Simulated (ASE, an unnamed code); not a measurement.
**What do other settings change for C(100)/TiO2(101) interface (120 atoms)?**

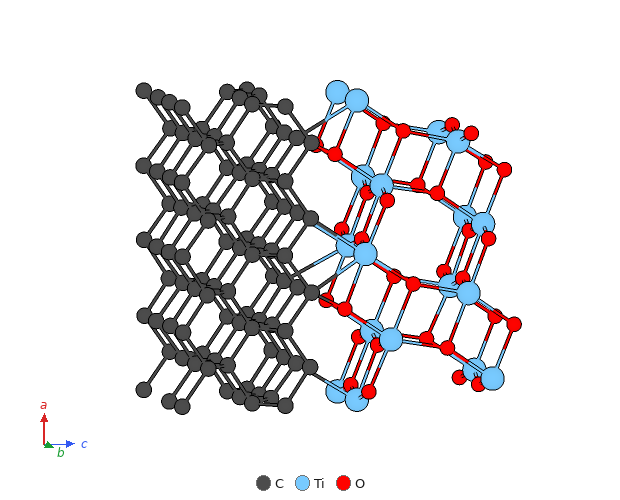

The cell (carbon dark grey, titanium blue, oxygen red). Some periodic images of atoms are drawn too.

The cell holds 120 atoms: 72 C, 16 Ti and 32 O. Its edges and angles: a = 10.239 Å, b = 7.570 Å, c = 23.581 Å, α = 90.0°, β = 90.0°, γ = 90.0°. It derives from C and TiO2. Diamond-structure C(100), 3 repeat layers, 12 surface cells, strained +1.49 and +0.04 %; anatase TiO2(101), 2 layers, 2 cells, +0.00 and +0.00 %; outer planes 1.29 Å apart, 12 Å of vacuum above; not relaxed, displaced by a Gaussian of 0.02 Å. Regions: C, 72 atoms (72 C); TiO2, 48 atoms (16 Ti and 32 O). Vacuum lies along c.

Geometry: as built.

Reference run: Kohn-Sham DFT, PBE, PAW (set soft_2), plane waves (unnamed code), cutoff 420 eV, k-mesh 1×2×1, fermi-dirac smearing of 0.05 eV.

```
r.m.s. force component                           : 1.313 eV/Å
spacing of highest filled and lowest empty level : 0.0697 eV
SCF cycles                                       : 21
time                                             : 55 s on 4 threads of Intel Xeon 6975P-C (Granite Rapids), shared host
```

**Question.** The same geometry is run again with each of these changes. How far do the results move, and how long does each run take?
- k-mesh 2×3×1
- isolated slab (cell lengthened by the program)
- cutoff 500 eV
- functional r2SCAN (500 eV)
- Γ point alone
- functional RPBE
- cutoff 250 eV

Differences are against the plane-wave reference (Kohn-Sham DFT, PBE, PAW (set soft_2), plane waves), whose r.m.s. force component is 1.31 eV/Å. Energies are set beside the reference only for runs with its functional, potentials and electron count. Times are for 4 threads of Intel Xeon 6975P-C (Granite Rapids), shared host. The reference's time includes ELF and grids, which some other runs skip.

```csv
run,"Δ force, r.m.s. (meV/Å)",share of r.m.s. force (%),Δ energy (meV/atom),cycles,time,host memory (GiB)
reference,-,-,-,21,55 s,5.1
k-mesh 2×3×1,34.1,2.60,-6.50,23,2.6 min,5.8
isolated slab (cell lengthened by the program),34.4,2.62,1.09,22,2.4 min,7.0
cutoff 500 eV,0.849,0.0647,-3.44,21,69 s,6.4
functional r2SCAN (500 eV),100.0,7.62,-,22,1.9 min,7.6
Γ point alone,194,14.8,22.1,22,23 s,2.7
functional RPBE,64.8,4.93,-,21,53 s,5.0
cutoff 250 eV,207,15.8,838,21,27 s,3.9
```

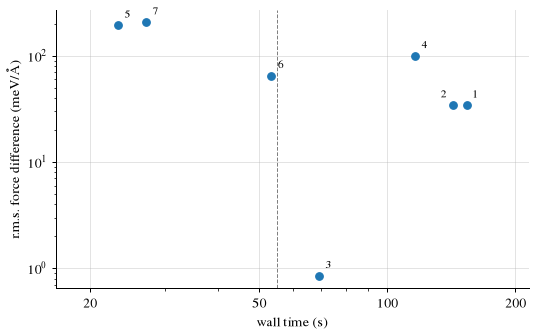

Force difference from the reference against wall time; the dashed line marks the reference's time. Points: 1 k-mesh 2×3×1; 2 isolated slab (cell lengthened by the program); 3 cutoff 500 eV; 4 functional r2SCAN (500 eV); 5 Γ point alone; 6 functional RPBE; 7 cutoff 250 eV.

Among the changes of functional, dispersion, potentials or spin set against this reference, functional r2SCAN (500 eV) moves the forces most, by 100 meV/Å r.m.s. (7.6 %). Among numerical settings the force difference runs from 0.85 meV/Å (cutoff 500 eV) to 207 meV/Å (cutoff 250 eV). The tighter setting k-mesh 2×3×1 moves forces by 2.6 %, so the reference isn't converged in that respect. The slab bears a dipole and has periodic images along its normal, so a spurious field crosses the vacuum. The main run has no spin polarisation, so moments on Ti can't form in it, and no Hubbard term.

[Logs are printed without paths, hosts, clocks, repeated set-up lines and the standing remarks that a program may print on its own settings, such as how far it seeks lower states.]

[Hosts, paths, dates, database ids (printed as entryN), source tags and the programs' standing remarks are cut or masked in the printed files.]
